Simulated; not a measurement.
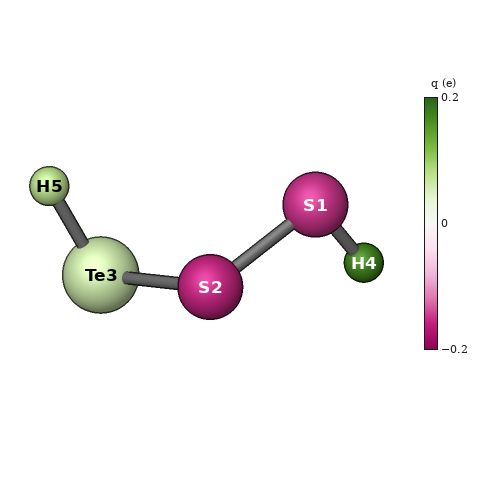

Atoms are coloured by their Mulliken charges. Computed geometry: PBE0-D4/def2-TZVP optimisation. No frequency run is at hand to confirm it as a minimum. Properties computed with RKS PBE0-D4/def2-TZVP, core potentials on Te.

> Which atom carries the highest charge (most positive or least negative)?

H4 (0.17 e).

> And the lowest?

S1, S2 (−0.15 e).

List the Mulliken charges.

```json
{"atom": "S1", "value (e)": "−0.15"}
{"atom": "S2", "value (e)": "−0.15"}
{"atom": "Te3", "value (e)": "0.06"}
{"atom": "H4", "value (e)": "0.17"}
{"atom": "H5", "value (e)": "0.07"}
```

Mulliken values depend strongly on the basis set and can even reverse the polarity of a bond.

Run time: the PBE0-D4/def2-TZVP relaxation behind this (5 atoms in its input) needed 17 s of wall time on 2 threads of Arm Neoverse V2. The host was shared with other jobs. The program was a development build.
